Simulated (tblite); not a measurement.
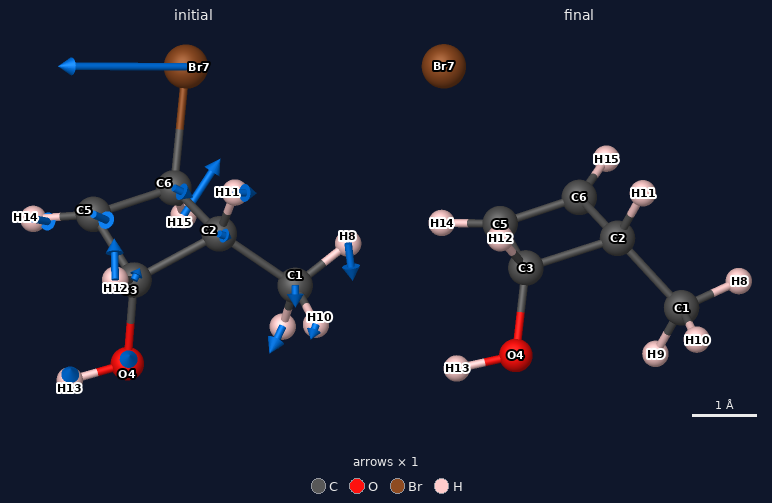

The structure of C5H8BrO (multiplicity 2) before (left) and after (right) a relaxation, at one scale. The blue arrows give the displacements, at their true length.

A ball-and-stick model, seen at a tilt.

Method: tblite, GFN2-xTB geometry optimisation, gas phase. 

Describe what moved and what it gained.

Answer. Br7 moves most after the best rigid fit: 2.30 Å. By element the largest moves are Br 2.30 Å, H 1.07 Å, C 0.64 Å, O 0.53 Å. Near-neighbour distances that change, for instance: C6–Br7 1.930 → 3.241 Å, C2–Br7 2.957 → 3.873 Å, C5–C6 1.469 → 1.347 Å, C3–C5 1.464 → 1.518 Å. Bonds break, among them: C6–Br7 (1.93 → 3.24 Å). Among the angles between lasting bonds that change: C5–C6–H15 112.0° → 133.7°, C2–C6–H15 115.3° → 131.5°, C6–C5–H14 127.1° → 134.5°. Over 144 geometry steps the energy falls by 43.5 kJ/mol. The run took 0.79 s on 1 thread of Arm Neoverse V2, on a shared host.
